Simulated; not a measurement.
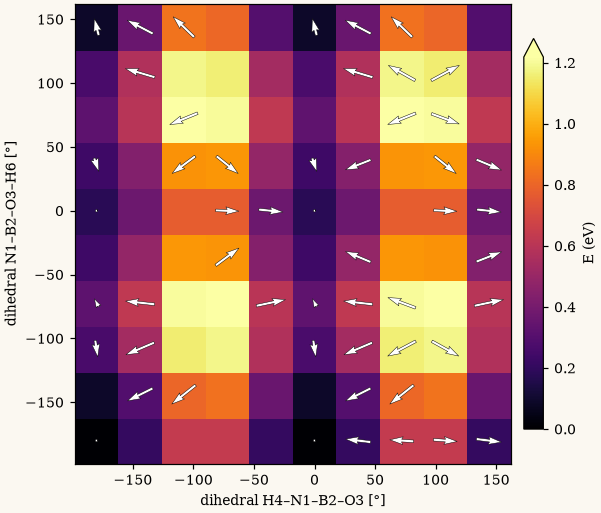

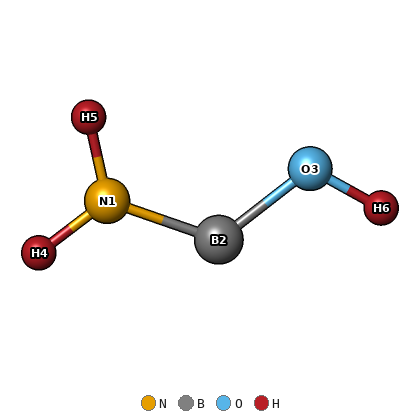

Energy landscape of BH₃NO, SMILES N[B]O, spin multiplicity 2. 
- Coordinates scanned: (1) dihedral H4–N1–B2–O3; (2) dihedral N1–B2–O3–H6.
- Nothing is relaxed (all other coordinates rigid).
- The grid has 10 × 10 points; 52 points were computed and 48 follow by symmetry.
- Points are written as (first, second).
- Energies: eV, counted from the lowest grid point.
- Energies and slopes of some neighbouring points disagree (a jump in structure or state, or too coarse a mesh).
- Computed with UKS wB97X-V/def2-SVP.

Drawn: one coloured cell a grid point, arrows along the force (downhill), their lengths compressed, one colour for all values above the top of the scale. The second picture is the structure at the lowest point.

What does the map say about the system?

Answer. The lowest grid point is at (−180°, −180°). Some other grid points that lie below all their computed neighbours, which need not make them true minima: (0°, −180°) (0.0027 eV higher); (−180°, 0°) (0.18 eV higher); (0°, 0°) (0.18 eV higher). The highest grid point, (−72°, −72°), lies 1.22 eV above the lowest.

Time for the 52 points that were run: 7.2 min on 1 thread of Arm Neoverse V2, on a shared host.
